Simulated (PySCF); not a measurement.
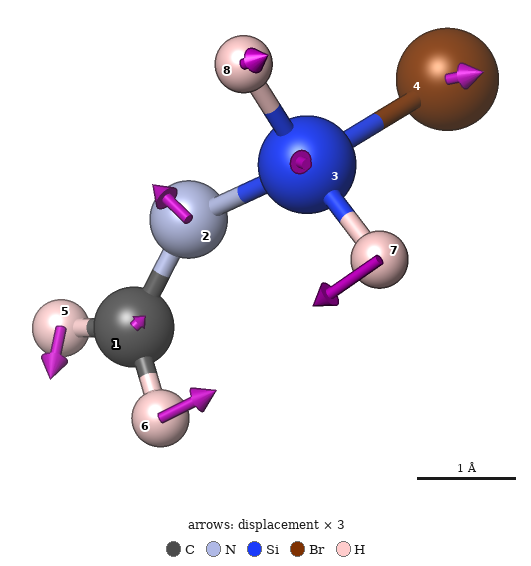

This is a relaxation of CH$_{4}$BrNSi. The starting structure is drawn; purple arrows show the displacements, 3 times their true length. The two geometries are superimposed by the best rigid fit.

The picture is a ball-and-stick view, seen from a free direction.

The start comes from GFN2-xTB. Its atoms were then displaced at random by about 0.01 Å.

Computed with PBE0-D3(BJ)/def2-SVP geometry optimisation, gas phase in PySCF 2.14.0, density-fitted response routines. 

Question: Atoms of which element are displaced furthest, and by how much?

Answer: Hydrogen: up to 0.31 Å, against 0.20 Å for nitrogen.

Question: What happened in the run?

Answer: After 11 geometry steps the energy has fallen by 17.5 kJ/mol. The largest move after the best rigid fit is that of H7, 0.31 Å. Largest moves by element: H 0.31 Å, N 0.20 Å, Br 0.15 Å, Si 0.11 Å, C 0.06 Å. Near-neighbour distances that change, for instance: Si3–H8 1.429 → 1.485 Å, Si3–H7 1.465 → 1.497 Å, Si3–Br4 2.188 → 2.218 Å, N2–Si3 1.722 → 1.748 Å. Bond angles that change, for instance: C1–N2–Si3 136.8° → 123.8°, N2–Si3–Br4 101.7° → 107.8°, N2–Si3–H7 118.8° → 112.8°. The run took 35 s on 1 thread of Intel(R) Xeon(R) 6975P-C, with other jobs on the host.
